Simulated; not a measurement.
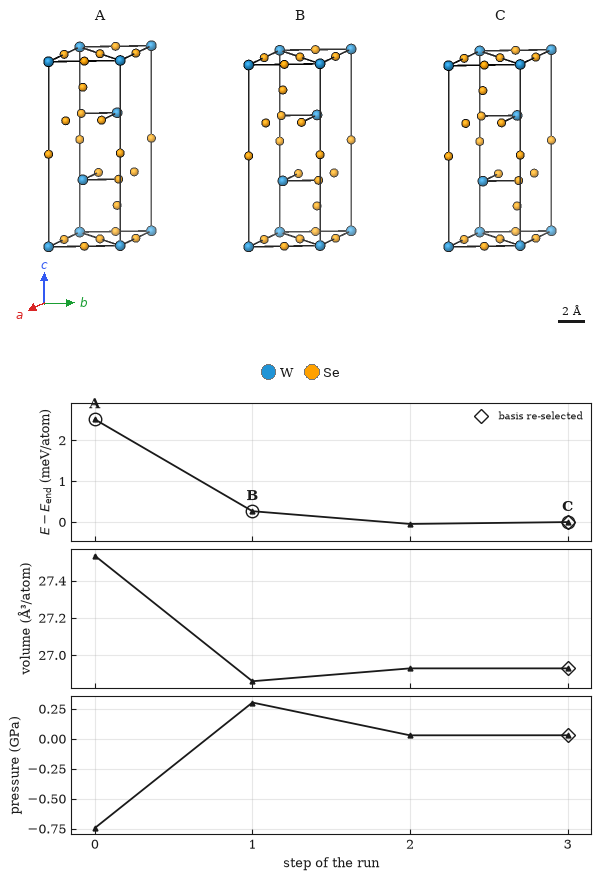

Frames of a relaxation of a crystal of WSe4 (a generated structure, set up in R-3m) (coarse preliminary run), marked on the history of the run. A ball-and-stick model of the conventional cell (3 times the calculation's cell), seen from a free direction. Lengths and directions refer to the drawn axes.

Method: DFT PBE, scalar-relativistic, plane waves, PAW. Settings: plane-wave cutoff 420 eV; k-point mesh 6 × 6 × 6; occupations gaussian; smearing width 0.1 eV; collinear spin; cell and atoms relaxed; force threshold 0.04 eV/Å; at most 70 steps.

Q: Describe the path.

A: The atoms keep their places relative to the cell (all moves are under 0.005 Å). The volume changes by −2.2 %, with a = b 5.648 → 5.647 Å (0.0 %), c 14.949 → 14.627 Å (−2.2 %). The space group stays R-3m (No. 166). The energy falls by 2.5 meV per atom in 2 accepted moves (3 points after the start). All forces vanish by symmetry, so only the cell relaxes. The pressure goes from −0.74 to 0.03 GPa. The SCF was repeated once at an unchanged geometry on a basis and grid sized afresh for the cell, which shifted the energy by less than 0.05 meV per atom at most. Cost: 110 s on 1 thread of Intel(R) Xeon(R) Platinum 8375C CPU @ 2.90GHz (Ice Lake) (shared host), peak memory 0.69 GiB. From step 0 to 1: volume −2.5 %, energy −2.2 meV per atom. From step 1 to 3: volume +0.3 %, energy −0.3 meV per atom.

```csv
step,"E − E(0), meV/atom","pressure, GPa","volume, Å³/atom",note
0,0.00,-0.74,27.535,
1,-2.25,0.30,26.860,
2,-2.56,0.03,26.929,
3,-2.51,0.03,26.929,"same geometry, new basis"
```
